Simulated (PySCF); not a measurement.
C₄H₄NOSi (SMILES N#C[Si]1C=COC1) (doublet)

```yaml
atoms:
  - { symbol: N, position_ang: [3.1062, 1.7715, 0.9190] }
  - { symbol: C, position_ang: [2.1531, 1.2919, 0.4845] }
  - { symbol: Si, position_ang: [0.7330, 0.6648, -0.5064] }
  - { symbol: C, position_ang: [-1.0270, 0.9883, -0.0239] }
  - { symbol: C, position_ang: [-1.6487, -0.1975, 0.0536] }
  - { symbol: O, position_ang: [-1.0068, -1.3601, -0.1376] }
  - { symbol: C, position_ang: [0.3941, -1.2268, -0.3796] }
  - { symbol: H, position_ang: [-1.5525, 1.9147, 0.0999] }
  - { symbol: H, position_ang: [-2.6950, -0.3492, 0.2765] }
  - { symbol: H, position_ang: [0.6235, -1.8109, -1.2725] }
  - { symbol: H, position_ang: [0.9255, -1.6841, 0.4606] }
```

Geometry: GFN2-xTB.

Theory: UKS B3LYP, pcH-1 on C H N O Si, non-relativistic, mean-field spin-orbit, GIAO in PySCF 2.14.0, density-fitted response routines.

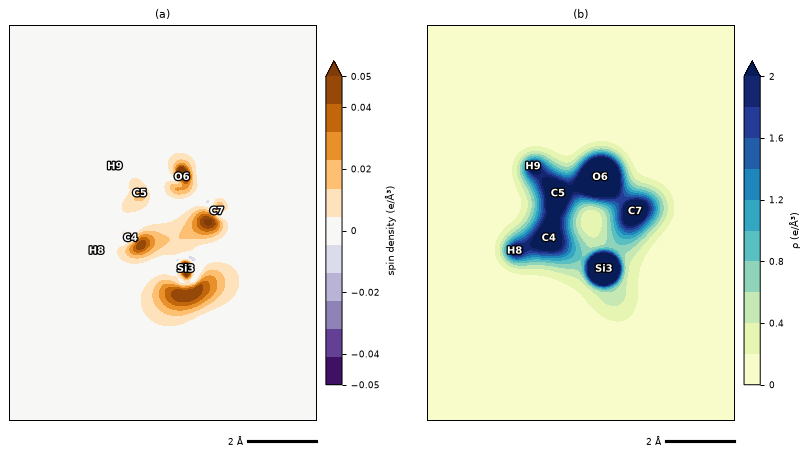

Figure 1. (a) spin density (α minus β); (b) total electron density on the plane of atoms C5, C4 and H8.

### Describe what can be read from this map.

Atoms in the plane: Si, C, O and H. C–C (1.34 Å): the density is about 2.3 e/Å³ at the midpoint. C–O (1.34 Å): ρ at the midpoint is about 2.4 e/Å³. C–Si (1.85 Å): the density is about 0.94 e/Å³ at the midpoint. C–H (1.07 Å): ρ is about 2 e/Å³ halfway. C–O (1.43 Å): the density is about 1.9 e/Å³ at the midpoint, with its minimum of 1.7 e/Å³ about 0.5 Å from C. The unpaired spin (1 electron) lies mostly on Si3 (about 0.6) and N1 (about 0.1), in electrons by Hirshfeld's partition.

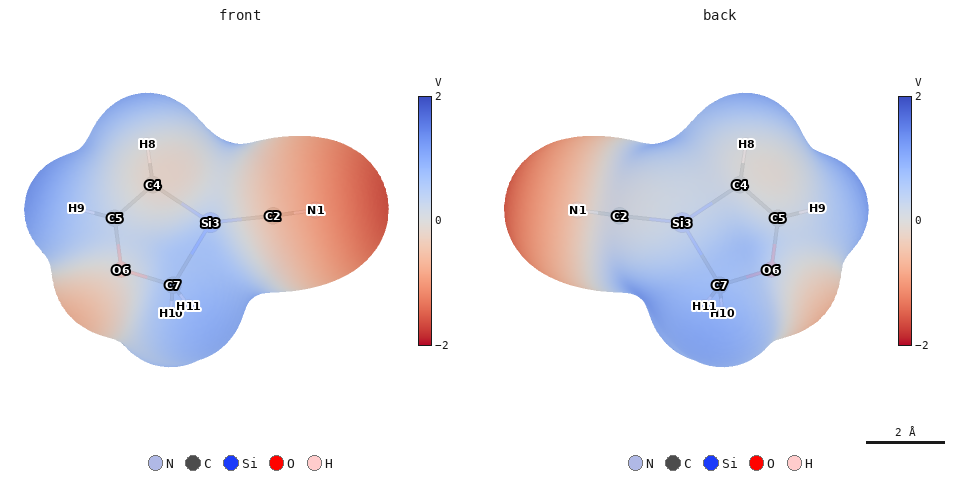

Figure 2. The molecular electrostatic potential painted on the density surface at 0.001 e/bohr³, seen from the front and from behind; the colour scale runs from red (negative) to blue (positive).

### Which sites attract a positive test charge, and which a negative one?

A positive charge is drawn to the negative regions and a negative charge to the positive ones. The most negative region (about −1.6 V, or −37 kcal/mol for a unit charge) lies over N1, the most positive (about +1.2 V, or +28 kcal/mol for a unit charge) over Si3 and H9. N1 is a likely acceptor of a hydrogen bond.

The PySCF run behind this (11 atoms in its input) needed 49 s of wall time on one thread of Arm Neoverse V1, with a peak memory of 0.77 GiB. The host was shared, so the time is rough.
